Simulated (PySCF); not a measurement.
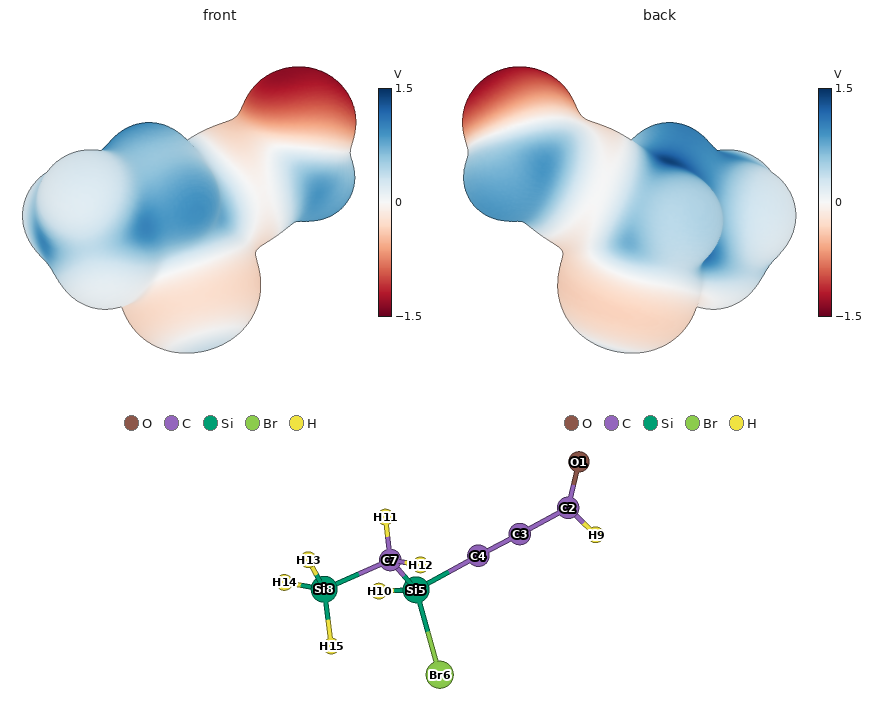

Figure. C4H7BrOSi2. The molecular electrostatic potential painted on the density surface at 0.001 e/bohr³, seen from the front and from behind; the colour scale runs from red (negative) to blue (positive). The bare structure is drawn below in the same view.

Geometry: GFN2-xTB.

Level of theory: B3LYP/def2-SVPD, SCF density, gas phase (PySCF 2.14.0).

```yaml
atoms:
  - { symbol: O, position_ang: [4.1908, 2.4122, -0.2952] }
  - { symbol: C, position_ang: [4.0124, 1.2244, -0.2604] }
  - { symbol: C, position_ang: [2.7454, 0.5746, -0.3885] }
  - { symbol: C, position_ang: [1.6708, 0.0342, -0.5163] }
  - { symbol: Si, position_ang: [0.0202, -0.7993, -0.6525] }
  - { symbol: Br, position_ang: [0.1863, -2.6369, 0.6056] }
  - { symbol: C, position_ang: [-1.3428, 0.3012, 0.0472] }
  - { symbol: Si, position_ang: [-3.1134, -0.4014, -0.1051] }
  - { symbol: H, position_ang: [4.8444, 0.5044, -0.1236] }
  - { symbol: H, position_ang: [-0.1623, -1.2674, -2.0189] }
  - { symbol: H, position_ang: [-1.3007, 1.2656, -0.4599] }
  - { symbol: H, position_ang: [-1.1346, 0.5018, 1.0999] }
  - { symbol: H, position_ang: [-4.0445, 0.6043, 0.4029] }
  - { symbol: H, position_ang: [-3.3666, -0.6681, -1.5241] }
  - { symbol: H, position_ang: [-3.2099, -1.6414, 0.6611] }
```

Question: Which sites attract a positive test charge, and which a negative one?

Answer: A positive charge is drawn to the negative regions and a negative charge to the positive ones. The most negative region (about −1.3 V) lies over O1, the most positive (about +1.2 V) over Si5. Br6 shows a σ-hole: about +0.3 V at the tip opposite its bond, against about −0.3 V on its flanks. O1 is a likely acceptor of a hydrogen bond.

Question: How polar is the molecule by this calculation?

Answer: Its dipole moment is 2.07 D.

Time and hardware: the TDDFT B3LYP/def2-SVPD run behind this (15 atoms in its input) took 89 s on one thread of Arm Neoverse V1, with a peak memory of 0.99 GiB. The host was shared with other jobs.
